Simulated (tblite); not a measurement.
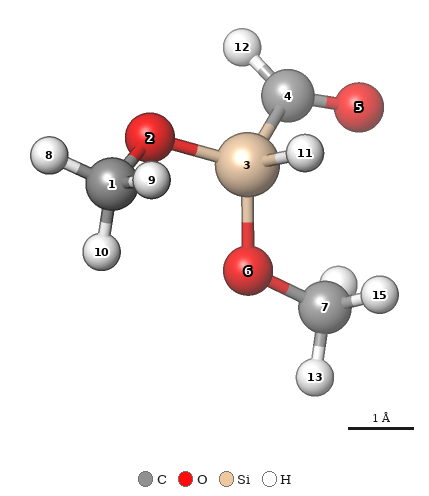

Figure 1. The input geometry (ball-and-stick view, seen at a tilt; atoms are numbered from 1 in the order of the input). Bond lengths as drawn: C–H 1.09 to 1.11 Å, C–O 1.21 to 1.43 Å, C–Si 1.90 Å, H–Si 1.48 Å and O–Si 1.65 to 1.68 Å.

# Geometry relaxation, with input and output: C$_{3}$H$_{8}$O$_{3}$Si

C$_{3}$H$_{8}$O$_{3}$Si, computed with GFN2-xTB geometry optimisation, gas phase (tblite 0.8.0).

It belongs to a series of runs on one base structure; here: H on Si replaced by CHO.

Output
```
step      E/eV     max force
  0    -665.64254    1.805
  1    -665.73930    0.762
  2    -665.78772    0.915
  3    -665.80205    0.785
  4    -665.81452    0.350
  5    -665.82605    0.271
  6    -665.83480    0.329
  7    -665.84405    0.299
  8    -665.85123    0.179
  9    -665.85689    0.162
 10    -665.86136    0.190
 11    -665.86524    0.203
 12    -665.86890    0.172
 13    -665.87238    0.153
 14    -665.87596    0.178
 15    -665.88062    0.250
 16    -665.88638    0.270
 17    -665.89146    0.174
 18    -665.89504    0.135
 19    -665.89792    0.166
 20    -665.90091    0.165
 21    -665.90422    0.130
 22    -665.90720    0.144
 23    -665.90952    0.140
 24    -665.91182    0.132
 25    -665.91427    0.146
 26    -665.91616    0.114
 27    -665.91736    0.086
 28    -665.91834    0.086
 29    -665.91959    0.105
 30    -665.92122    0.105
 31    -665.92289    0.101
 32    -665.92422    0.094
 33    -665.92521    0.071
 34    -665.92598    0.063
 35    -665.92648    0.044
 36    -665.92671    0.038
 37    -665.92685    0.033
 38    -665.92699    0.030
 39    -665.92718    0.042
 40    -665.92738    0.050
 41    -665.92757    0.048
 42    -665.92774    0.040
 43    -665.92791    0.028
 44    -665.92805    0.026
 45    -665.92815    0.024
 46    -665.92823    0.029
 47    -665.92834    0.031
 48    -665.92848    0.040
 49    -665.92868    0.040
 50    -665.92889    0.032
 51    -665.92909    0.038
 52    -665.92925    0.031
 53    -665.92936    0.025
 54    -665.92944    0.024
 55    -665.92953    0.026
 56    -665.92967    0.033
 57    -665.92985    0.037
 58    -665.93009    0.043
 59    -665.93043    0.048
 60    -665.93094    0.083
 61    -665.93157    0.095
 62    -665.93209    0.058
 63    -665.93232    0.031
 64    -665.93241    0.029
 65    -665.93249    0.047
 66    -665.93259    0.029
 67    -665.93273    0.028
 68    -665.93280    0.031
 69    -665.93297    0.038
 70    -665.93322    0.042
 71    -665.93365    0.051
 72    -665.93418    0.058
 73    -665.93464    0.047
 74    -665.93477    0.086
 75    -665.93505    0.039
 76    -665.93518    0.030
 77    -665.93538    0.020
 78    -665.93543    0.020
 79    -665.93552    0.019
 80    -665.93560    0.017
 81    -665.93569    0.014
 82    -665.93573    0.011
 83    -665.93574    0.009
```

Trajectory as extended XYZ (Å, eV, eV/Å), 7 of the 84 frames kept, from step=0 to step=83
```
15
Properties=species:S:1:pos:R:3:forces:R:3 step=0 energy=-665.64254
C     1.6219   -1.6247    1.1810   -0.2220   0.1470   0.5100
O     1.3153   -0.2294    1.2085   -0.6090  -0.2870  -0.7920
Si    0.4047    0.4042   -0.0164    0.0230  -1.8050  -0.0020
C     0.1077    2.2707    0.1725   -0.1710  -0.4620  -0.0380
O    -0.5226    2.8714   -0.6659    0.3050   0.1140   0.5380
O    -1.0134   -0.4936   -0.1466    0.9190   1.2240  -0.2540
C    -1.9747   -0.0908   -1.1080   -0.4820  -0.5360   0.2960
H     2.2628   -1.8500    2.0406   -0.0930   0.2010  -0.0890
H     2.1614   -1.8958    0.2703   -0.2120   0.0970   0.0380
H     0.6981   -2.2249    1.2792    0.4110   0.3250  -0.2160
H     1.1572    0.1608   -1.2712   -0.1630   0.1850   0.1170
H     0.5282    2.7251    1.0855   -0.1620   0.5630  -0.1410
H    -2.7677   -0.8529   -1.1165    0.2340   0.0870   0.0220
H    -2.4355    0.8571   -0.8268    0.1580   0.0730  -0.0770
H    -1.5479   -0.0193   -2.1080    0.0650   0.0740   0.0880
15
Properties=species:S:1:pos:R:3:forces:R:3 step=14 energy=-665.87596
C     1.6092   -1.6290    1.2167    0.0560   0.0000   0.0690
O     1.2336   -0.2792    1.1451    0.0300  -0.0050  -0.0130
Si    0.4678    0.3661   -0.1134   -0.0630  -0.1650  -0.0180
C     0.1662    2.2120    0.2185   -0.1310   0.1000  -0.0500
O    -0.5120    2.8198   -0.5756    0.0070   0.0990   0.0220
O    -0.9702   -0.3740   -0.2174   -0.0410  -0.0560  -0.0270
C    -2.0063   -0.0850   -1.1157   -0.0720  -0.0160  -0.0200
H     2.2410   -1.7496    2.0925    0.0600  -0.0210   0.0900
H     2.1662   -1.9087    0.3230    0.0280  -0.0680   0.0000
H     0.7360   -2.2769    1.3063   -0.0170   0.0690  -0.0250
H     1.1803    0.2177   -1.3789    0.0990   0.0160  -0.0860
H     0.5276    2.7359    1.1193    0.0900   0.0200   0.1080
H    -2.7460   -0.8806   -1.0456   -0.0190  -0.0590   0.0160
H    -2.4752    0.8655   -0.8638    0.0120   0.0840   0.0030
H    -1.6226   -0.0260   -2.1330   -0.0380   0.0020  -0.0700
15
Properties=species:S:1:pos:R:3:forces:R:3 step=28 energy=-665.91834
C     1.6383   -1.6175    1.2587   -0.0060   0.0530   0.0260
O     1.2610   -0.2867    1.0341   -0.0490   0.0410  -0.0110
Si    0.4673    0.3534   -0.2111   -0.0290   0.0500  -0.0150
C     0.1795    2.1927    0.2613    0.0080  -0.0400   0.0020
O    -0.5007    2.9010   -0.4419    0.0110  -0.0080   0.0380
O    -0.9592   -0.4035   -0.3670    0.0330  -0.0350   0.0140
C    -2.0717   -0.0953   -1.1658    0.0370  -0.0030   0.0200
H     2.2166   -1.6343    2.1813    0.0230  -0.0590   0.0340
H     2.2509   -1.9948    0.4371   -0.0260   0.0400   0.0080
H     0.7571   -2.2518    1.3642    0.0100   0.0020  -0.0150
H     1.2420    0.2861   -1.4518   -0.0420  -0.0040  -0.0430
H     0.6129    2.6237    1.1899   -0.0030  -0.0740  -0.0430
H    -2.8210   -0.8724   -1.0069    0.0300   0.0110   0.0030
H    -2.4872    0.8736   -0.8843    0.0250   0.0220  -0.0230
H    -1.7904   -0.0663   -2.2197   -0.0210   0.0040   0.0040
15
Properties=species:S:1:pos:R:3:forces:R:3 step=42 energy=-665.92774
C     1.6345   -1.5862    1.2725   -0.0020   0.0100  -0.0050
O     1.2480   -0.2655    1.0116    0.0260   0.0240   0.0190
Si    0.4628    0.3442   -0.2534    0.0180  -0.0210  -0.0050
C     0.1860    2.1644    0.2725    0.0020  -0.0160   0.0120
O    -0.5040    2.9202   -0.3672   -0.0200   0.0060  -0.0140
O    -0.9469   -0.4419   -0.4076   -0.0140   0.0030   0.0080
C    -2.0699   -0.1010   -1.1762   -0.0100   0.0100   0.0010
H     2.1942   -1.5919    2.2086   -0.0130   0.0020  -0.0110
H     2.2676   -1.9644    0.4677   -0.0090  -0.0100   0.0130
H     0.7562   -2.2265    1.3663    0.0220  -0.0120  -0.0150
H     1.2152    0.2800   -1.5083   -0.0010  -0.0020   0.0020
H     0.6533    2.5301    1.2100    0.0100   0.0040   0.0140
H    -2.8398   -0.8487   -0.9855   -0.0050  -0.0020  -0.0050
H    -2.4395    0.8859   -0.8939    0.0000   0.0150  -0.0210
H    -1.8222   -0.0909   -2.2390   -0.0040  -0.0120   0.0070
15
Properties=species:S:1:pos:R:3:forces:R:3 step=55 energy=-665.92953
C     1.6421   -1.5806    1.2687    0.0020  -0.0030   0.0020
O     1.2620   -0.2584    1.0077   -0.0030  -0.0070   0.0070
Si    0.4619    0.3391   -0.2540   -0.0080   0.0130   0.0160
C     0.1834    2.1564    0.2794   -0.0150   0.0180  -0.0090
O    -0.5279    2.9059   -0.3451    0.0190  -0.0060   0.0170
O    -0.9609   -0.4287   -0.3869    0.0090   0.0000  -0.0080
C    -2.0706   -0.0932   -1.1784   -0.0020  -0.0100   0.0030
H     2.1816   -1.5927    2.2158   -0.0050   0.0010   0.0040
H     2.2916   -1.9553    0.4757    0.0010  -0.0040   0.0010
H     0.7625   -2.2213    1.3387    0.0090  -0.0210  -0.0030
H     1.2041    0.2548   -1.5127   -0.0050   0.0120  -0.0090
H     0.6587    2.5205    1.2147   -0.0050   0.0070  -0.0190
H    -2.8545   -0.8213   -0.9700   -0.0130   0.0060   0.0000
H    -2.4264    0.9100   -0.9372    0.0200  -0.0010  -0.0060
H    -1.8120   -0.1271   -2.2382   -0.0040  -0.0060   0.0070
15
Properties=species:S:1:pos:R:3:forces:R:3 step=69 energy=-665.93297
C     1.6609   -1.5891    1.2642   -0.0040  -0.0040   0.0050
O     1.2562   -0.2736    1.0047   -0.0060  -0.0100   0.0100
Si    0.4418    0.3358   -0.2411    0.0200   0.0010  -0.0050
C     0.1720    2.1533    0.2967    0.0080  -0.0080   0.0150
O    -0.5696    2.8930   -0.3031   -0.0220   0.0130  -0.0280
O    -0.9835   -0.4277   -0.3676    0.0120  -0.0170  -0.0300
C    -2.0714   -0.0877   -1.1881   -0.0010   0.0060   0.0080
H     2.1399   -1.6017    2.2437    0.0060   0.0010  -0.0070
H     2.3718   -1.9275    0.5074   -0.0150   0.0170   0.0060
H     0.8031   -2.2628    1.2710    0.0020   0.0080  -0.0200
H     1.1613    0.2789   -1.5158    0.0160  -0.0090   0.0080
H     0.6869    2.5328    1.2029    0.0110   0.0000   0.0170
H    -2.9094   -0.7253   -0.9079   -0.0120   0.0070   0.0120
H    -2.3393    0.9605   -1.0495   -0.0220   0.0020  -0.0120
H    -1.8251   -0.2509   -2.2394    0.0060  -0.0050   0.0200
15
Properties=species:S:1:pos:R:3:forces:R:3 step=83 energy=-665.93574
C     1.6634   -1.5909    1.2551    0.0010  -0.0030  -0.0010
O     1.2243   -0.2790    1.0374    0.0020  -0.0020   0.0020
Si    0.4436    0.3371   -0.2275    0.0030  -0.0020   0.0000
C     0.1647    2.1553    0.3020   -0.0060  -0.0030   0.0010
O    -0.5926    2.8811   -0.2962    0.0030   0.0020  -0.0030
O    -0.9765   -0.4281   -0.3872    0.0030  -0.0030   0.0030
C    -2.0767   -0.0859   -1.1900    0.0050   0.0030   0.0030
H     2.1083   -1.6341    2.2493   -0.0030   0.0040   0.0000
H     2.4110   -1.8686    0.5099    0.0050  -0.0020   0.0000
H     0.8301   -2.2919    1.1964   -0.0050   0.0010  -0.0010
H     1.2048    0.2760   -1.4776    0.0010   0.0020  -0.0040
H     0.6917    2.5498    1.1953   -0.0070  -0.0020  -0.0020
H    -2.9386   -0.6476   -0.8288    0.0070   0.0050  -0.0040
H    -2.2825    0.9834   -1.1288   -0.0030   0.0020   0.0010
H    -1.8794   -0.3486   -2.2312   -0.0060  -0.0030   0.0050
```

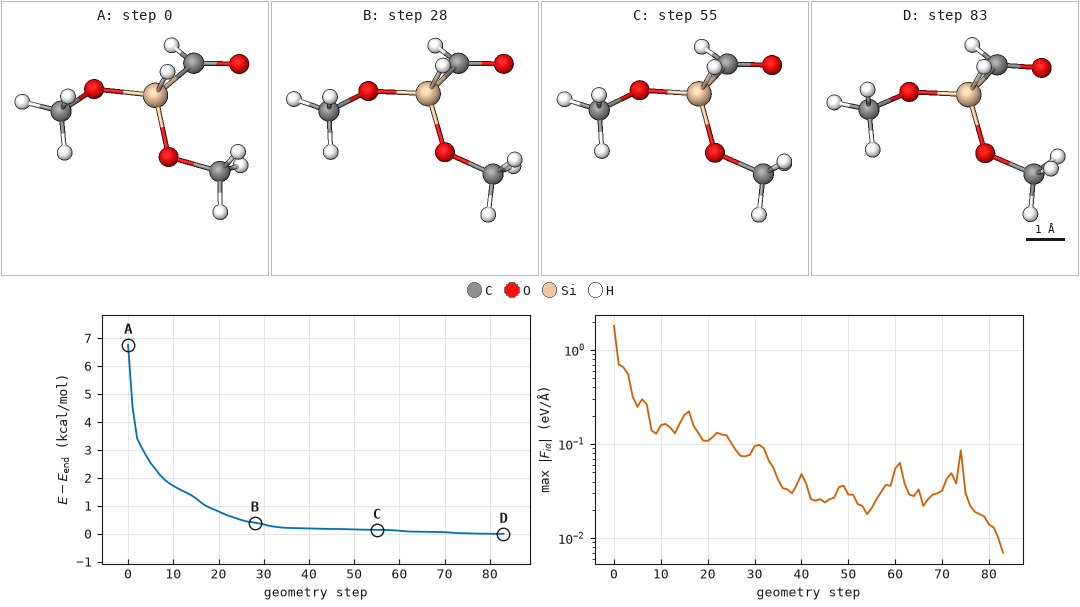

Figure 2. Frames of the relaxation (ball-and-stick view, seen at a tilt) above the curves, on which the letters mark them (steps are counted from 0).

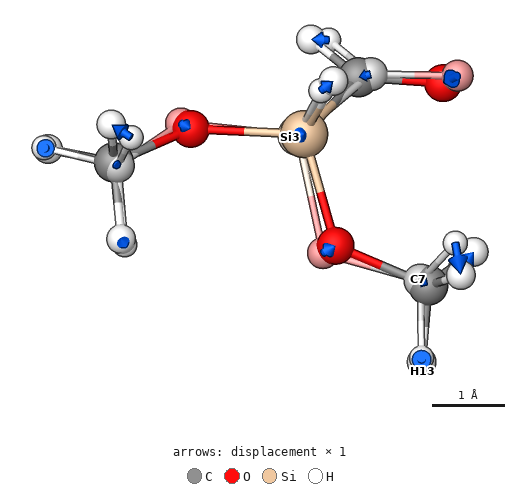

Figure 3. Start (faint) and end (solid) with the displacements as blue arrows, at true length (ball-and-stick view, seen at a tilt). The two geometries are laid on each other by the best rigid fit. The largest move after the best rigid fit is that of H15, 0.49 Å. Largest moves by element: H 0.49 Å, O 0.37 Å, Si 0.23 Å, C 0.18 Å. Among the contacts that change: Si3–O6 1.683 → 1.621 Å, O2–Si3 1.653 → 1.609 Å, C1–O2 1.429 → 1.400 Å, Si3–H11 1.483 → 1.465 Å. Among the angles that change: Si3–O6–C7 118.2° → 128.9°, C1–O2–Si3 118.6° → 129.3°, O2–Si3–C4 112.9° → 102.5°. Over 83 geometry steps the energy falls by 6.76 kcal/mol. Largest force component: 1.8 eV/Å at the start, 0.007 eV/Å at the end. (Atoms are counted from 1 in the order of the input.)

This output came from the following input.

Input file
```
{"job": {"kind": "relax", "xc": "GFN2-xTB", "basis": "xTB"}, "charge": 0, "multiplicity": 1}
C      1.621900    -1.624700     1.181000
O      1.315300    -0.229400     1.208500
Si     0.404700     0.404200    -0.016400
C      0.107700     2.270700     0.172500
O     -0.522600     2.871400    -0.665900
O     -1.013400    -0.493600    -0.146600
C     -1.974700    -0.090800    -1.108000
H      2.262800    -1.850000     2.040600
H      2.161400    -1.895800     0.270300
H      0.698100    -2.224900     1.279200
H      1.157200     0.160800    -1.271200
H      0.528200     2.725100     1.085500
H     -2.767700    -0.852900    -1.116500
H     -2.435500     0.857100    -0.826800
H     -1.547900    -0.019300    -2.108000
```

The first line tells a small driver script what to run in tblite; the rest is the geometry in Å.

Launched with:
```bash
OMP_NUM_THREADS=1 python <driver script> task.json out
```

Key numbers

```json
{"quantity": "outcome", "value": "converged"}
{"quantity": "total energy", "value": "−665.9357 eV"}
{"quantity": "hardware", "value": "1 CPU thread, shared host"}
{"quantity": "peak memory", "value": "0.18 GiB"}
```

The GFN2-xTB geometry optimisation behind this (15 atoms in its input) needed 0.39 s on one thread of Arm Neoverse V2. The machine was shared with other jobs, which can slow a run.
